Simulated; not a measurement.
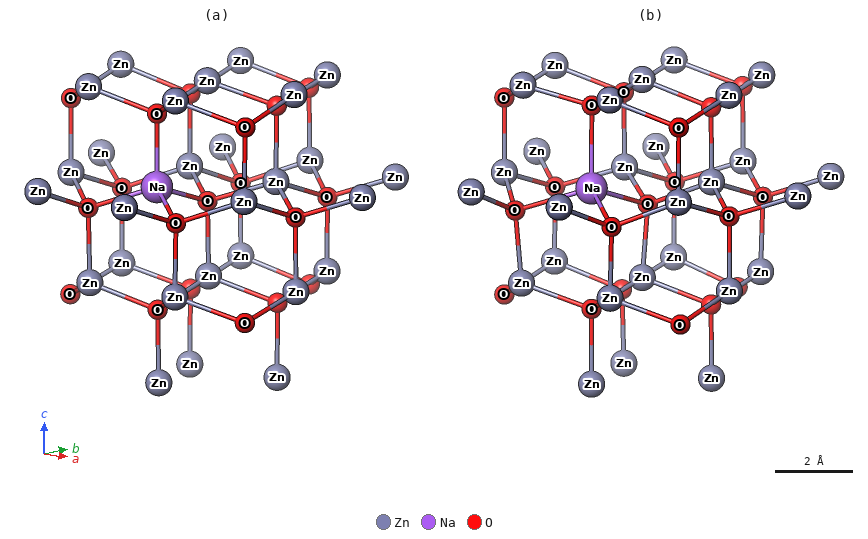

The structure of a defect cell of composition Zn46Na2O48 before (left) and after (right) a relaxation, at one scale.

The picture is a ball-and-stick view of the atoms within 5.0 Å of the atom that moves most (axes of the cell of the calculation (origin shifted)), seen from a free direction.

The atoms of the start lie slightly off their symmetric places, so part of the fall in energy undoes that.

The calculation used DFT, PBEsol, PAW, plane waves. (plane-wave cutoff 420 eV; k-point mesh 1 × 1 × 1; mesh shifted by (0.25, 0.25, 0.25); collinear spin; atoms relaxed in a fixed cell; force threshold 0.03 eV/Å; at most 80 steps)

Describe what moved and what it gained.

Answer. The largest move is that of an O atom, 0.23 Å roughly along [1 3 −2]. By element the largest moves are O 0.23 Å, Zn 0.10 Å, Na 0.04 Å. The lattice vectors keep their values. Some distances before and after: Na–O 1.951 → 2.195 Å, Na–O 1.966 → 2.175 Å, Na–O 1.980 → 2.184 Å, Na–O 2.006 → 2.179 Å. Bond angles that change, for instance: Zn–O–Zn 107.2° → 114.2°, Zn–O–Na 111.2° → 104.7°, Zn–O–Na 109.8° → 103.5°. After 4 geometry steps the energy has fallen by 2.267 eV per cell of the calculation. The largest force component goes from 2.6 to 0.012 eV/Å. The program noted that the starting moments weren't kept. Cost: 14 s on 1 × NVIDIA GB300 Max-Q with 8 threads of Arm Neoverse-V2, peak memory 2.3 GiB.
